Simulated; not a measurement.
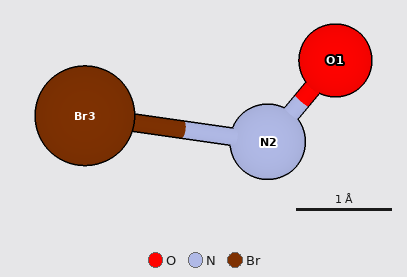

Figure 1. The input geometry (ball-and-stick view, seen at a tilt; atoms are numbered from 1 in the order of the input). Bond lengths as drawn: Br–N 2.12 Å and N–O 1.13 Å.

## Geometry relaxation of NBrO

- system: NBrO (nitrosyl bromide), SMILES O=NBr
- method: HF/6-31G*, RHF

The geometry comes from this level: PBE0-D4/def2-TZVP. Figures and captions count atoms from 1; the log counts them from 0 in places.

## Output
```
The last accepted step is kept in runs//last_step.txt (removed where the run ends without a failure and the disk answers)
Functional definition: HF
  name "HF"
  exchange = exact_x
  correlation = 0
642 factors; integrals over basis functions are off by at most 2.8e-4 eV
mean field evaluation 1: about -73503.9209 eV, gradient 3.0e1 eV
mean field evaluation 2: about -73503.9765 eV, gradient 3.1e1 eV
mean field evaluation 4: about -73506.2756 eV, gradient 3.0e0 eV
mean field evaluation 8: about -73506.3568 eV, gradient 5.2e-1 eV
mean field evaluation 16: about -73506.3604 eV, gradient 8.6e-6 eV
mean field -73506.36038290 eV, -2701.3089196710 hartree, gradient 8.6e-6 eV, S^2 0.000000; 0 other end points of the search recorded, 0 dependent functions left out
the calculation of the forces begins
reference -73506.36038290 eV, -2701.3089196710 hartree; 25, 25 occupied and 40, 40 virtual orbitals, 642 factors
relax step   1: F+E_penalty+E_count = -73506.36038290 eV  Δ(F+E_penalty+E_count) = +0.000e0 eV  max|allowed force component| = 1.921e0 eV/Å  Δτ_max = 0.0000 Å  (41 SCF iters, accepted)
these checks for a lower state are left out or cut short: starts, cluster_reference, orbital_swaps, neighbouring_geometries, increment
642 factors; integrals over basis functions are off by at most 2.9e-4 eV
mean field -73506.37462243 eV, -2701.3094429639 hartree, gradient 2.0e-5 eV, S^2 0.000000; 0 other end points of the search recorded, 0 dependent functions left out
the calculation of the forces begins
reference -73506.37462243 eV, -2701.3094429639 hartree; 25, 25 occupied and 40, 40 virtual orbitals, 642 factors
relax step   2: F+E_penalty+E_count = -73506.37462243 eV  Δ(F+E_penalty+E_count) = -1.424e-2 eV  max|allowed force component| = 3.220e-1 eV/Å  Δτ_max = 0.0421 Å  (41 SCF iters, accepted)
these checks for a lower state are left out or cut short: starts, cluster_reference, orbital_swaps, neighbouring_geometries, increment
642 factors; integrals over basis functions are off by at most 2.9e-4 eV
mean field evaluation 32: about -73506.3819 eV, gradient 1.9e-5 eV
mean field -73506.38187190 eV, -2701.3097093773 hartree, gradient 1.9e-5 eV, S^2 0.000000; 0 other end points of the search recorded, 0 dependent functions left out
the calculation of the forces begins
reference -73506.38187190 eV, -2701.3097093773 hartree; 25, 25 occupied and 40, 40 virtual orbitals, 642 factors
relax step   3: F+E_penalty+E_count = -73506.38187190 eV  Δ(F+E_penalty+E_count) = -7.249e-3 eV  max|allowed force component| = 2.075e-1 eV/Å  Δτ_max = 0.0191 Å  (41 SCF iters, accepted)
these checks for a lower state are left out or cut short: starts, cluster_reference, orbital_swaps, neighbouring_geometries, increment
642 factors; integrals over basis functions are off by at most 2.8e-4 eV
mean field -73506.38228778 eV, -2701.3097246604 hartree, gradient 2.1e-5 eV, S^2 0.000000; 0 other end points of the search recorded, 0 dependent functions left out
the calculation of the forces begins
reference -73506.38228778 eV, -2701.3097246604 hartree; 25, 25 occupied and 40, 40 virtual orbitals, 642 factors
relax step   4: F+E_penalty+E_count = -73506.38228778 eV  Δ(F+E_penalty+E_count) = -4.159e-4 eV  max|allowed force component| = 1.007e-1 eV/Å  Δτ_max = 0.0030 Å  (34 SCF iters, accepted)
these checks for a lower state are left out or cut short: starts, cluster_reference, orbital_swaps, neighbouring_geometries, increment
642 factors; integrals over basis functions are off by at most 2.7e-4 eV
mean field -73506.38265373 eV, -2701.3097381087 hartree, gradient 1.8e-5 eV, S^2 0.000000; 0 other end points of the search recorded, 0 dependent functions left out
the calculation of the forces begins
reference -73506.38265373 eV, -2701.3097381087 hartree; 25, 25 occupied and 40, 40 virtual orbitals, 642 factors
relax step   5: F+E_penalty+E_count = -73506.38265373 eV  Δ(F+E_penalty+E_count) = -3.659e-4 eV  max|allowed force component| = 3.221e-2 eV/Å  Δτ_max = 0.0067 Å  (34 SCF iters, accepted)
these checks for a lower state are left out or cut short: starts, cluster_reference, orbital_swaps, neighbouring_geometries, increment
642 factors; integrals over basis functions are off by at most 2.7e-4 eV
mean field -73506.38266333 eV, -2701.3097384618 hartree, gradient 1.9e-5 eV, S^2 0.000000; 0 other end points of the search recorded, 0 dependent functions left out
the calculation of the forces begins
reference -73506.38266333 eV, -2701.3097384618 hartree; 25, 25 occupied and 40, 40 virtual orbitals, 642 factors
relax step   6: F+E_penalty+E_count = -73506.38266333 eV  Δ(F+E_penalty+E_count) = -9.608e-6 eV  max|allowed force component| = 1.707e-4 eV/Å  Δτ_max = 0.0005 Å  (30 SCF iters, accepted)
642 factors; integrals over basis functions are off by at most 2.7e-4 eV
mean field evaluation 64: about -73506.3824 eV, gradient 1.5e-1 eV
```

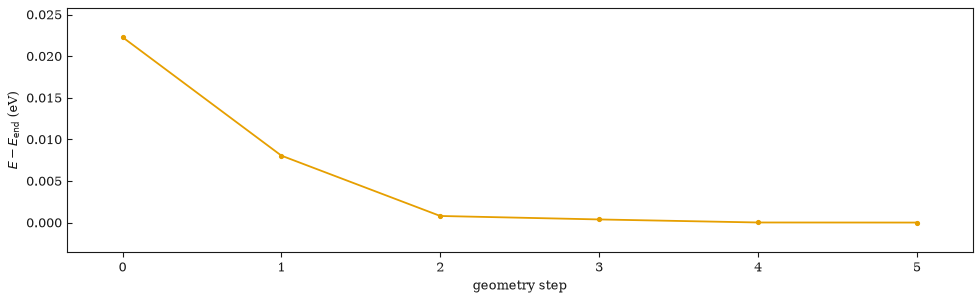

Figure 2. Progress of the relaxation, step by step (the first geometry is step 0 here and step 1 in the log).

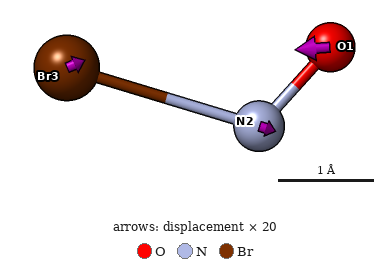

Figure 3. The starting structure with the displacements as pink arrows, magnified 20 times (ball-and-stick view, seen at a tilt). The two geometries are laid on each other by the best rigid fit. The largest move after the best rigid fit is that of O1, 0.019 Å. Largest moves by element: O 0.019 Å, Br 0.011 Å, N 0.010 Å. Among the contacts that change: O1–N2 1.126 → 1.108 Å. After 5 geometry steps the energy has fallen by 0.022 eV. Largest force component: 1.9 eV/Å at the start, 0.00017 eV/Å at the end. (Atoms are counted from 1 in the order of the input.)

```
mean field -73506.38266333 eV, -2701.3097384618 hartree, gradient 1.9e-5 eV, S^2 0.000000; 1 other end points of the search recorded, 0 dependent functions left out
the calculation of the forces begins
reference -73506.38266333 eV, -2701.3097384618 hartree; 25, 25 occupied and 40, 40 virtual orbitals, 642 factors
Total energy: -73506.38266333 eV, -2701.3097384618 hartree
Atom 0 at     0.929118    -0.633452     0.442998 Å, force    -0.000171     0.000005    -0.000093 eV/Å
Atom 1 at    -0.041233    -0.645234    -0.091830 Å, force     0.000151     0.000033     0.000087 eV/Å
Atom 2 at    -0.887886     1.278686    -0.351159 Å, force     0.000020    -0.000038     0.000007 eV/Å
Dipole moment:     0.255469    -0.434603     0.093891 e Å
```

## Trajectory as extended XYZ (Å, eV, eV/Å), 6 frames, from step=1 to step=6
```
3
Properties=species:S:1:pos:R:3:forces:R:3 step=1 energy=-73506.36038
O     0.9418   -0.6468    0.4485   -1.9206   0.2400  -1.0304
N    -0.0449   -0.6365   -0.0929    1.7240  -0.0516   0.9425
Br   -0.8968    1.2833   -0.3556    0.1966  -0.1883   0.0879
3
Properties=species:S:1:pos:R:3:forces:R:3 step=2 energy=-73506.37462
O     0.9201   -0.6116    0.4404    0.2154  -0.3220   0.0839
N    -0.0494   -0.6523   -0.0971   -0.0135   0.2416   0.0185
Br   -0.8707    1.2640   -0.3433   -0.2019   0.0803  -0.1024
3
Properties=species:S:1:pos:R:3:forces:R:3 step=3 energy=-73506.38187
O     0.9278   -0.6289    0.4427   -0.1701  -0.0368  -0.0975
N    -0.0453   -0.6421   -0.0938    0.2075  -0.0086   0.1132
Br   -0.8824    1.2711   -0.3490   -0.0374   0.0454  -0.0157
3
Properties=species:S:1:pos:R:3:forces:R:3 step=4 energy=-73506.38229
O     0.9283   -0.6315    0.4428   -0.0805  -0.0002  -0.0443
N    -0.0438   -0.6415   -0.0929    0.1007  -0.0466   0.0504
Br   -0.8845    1.2730   -0.3499   -0.0202   0.0468  -0.0061
3
Properties=species:S:1:pos:R:3:forces:R:3 step=5 energy=-73506.38265
O     0.9294   -0.6338    0.4431   -0.0322   0.0078  -0.0169
N    -0.0413   -0.6447   -0.0918    0.0281  -0.0077   0.0146
Br   -0.8880    1.2786   -0.3513    0.0041  -0.0001   0.0023
3
Properties=species:S:1:pos:R:3:forces:R:3 step=6 energy=-73506.38266
O     0.9291   -0.6335    0.4430   -0.0002   0.0000  -0.0001
N    -0.0412   -0.6452   -0.0918    0.0002   0.0000   0.0001
Br   -0.8879    1.2787   -0.3512    0.0000   0.0000   0.0000
```

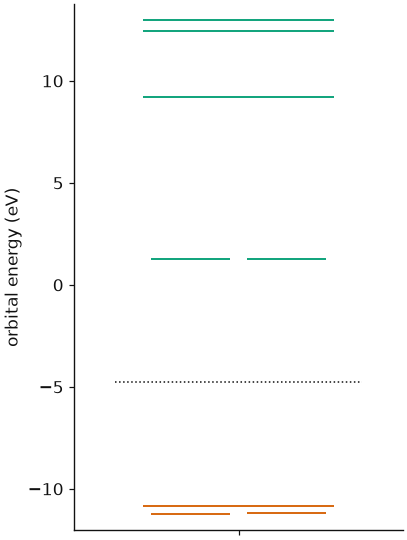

Figure 4. Orbital energies near the frontier; the dotted line parts filled from empty levels, and levels within 0.02 eV of each other stand side by side. Highest filled −10.85 eV, lowest empty 1.27 eV, 12.12 eV apart.

The run was set up as follows.

## The input
```yaml
basis:
  gaussian:
    orbitals: "6-31G*"
crystal:
  periodic: [false, false, false]
  atoms:
    - {symbol: O, position_ang: [0.941780, -0.646800, 0.448530]}
    - {symbol: N, position_ang: [-0.044940, -0.636480, -0.092930]}
    - {symbol: Br, position_ang: [-0.896840, 1.283280, -0.355590]}
hamiltonian:
  xc: hf
relax:
  f_tol: 0.002
output:
  orbitals: {seedname: orbitals}
```

Launched with:
```bash
dft run in.yaml --threads 1 --pin off --max-ram 3480MiB --events-out events.jsonl --progress --plain --runs-dir runs
```

## Key numbers

| quantity | value |
| --- | --- |
| outcome | converged |
| total energy | −2701.309738 hartree |
| basis functions | 65 |
| largest force | 0.000 eV/Å |
| SCF solution under orbital rotations | stable |
| HOMO | −10.85 eV |
| LUMO | 1.27 eV |
| dipole moment | 2.46 D |
| hardware | 1 thread of Arm Neoverse V2, 24 GiB of memory available, shared host |
| wall time | 5.7 s |
| peak memory | 0.11 GiB |
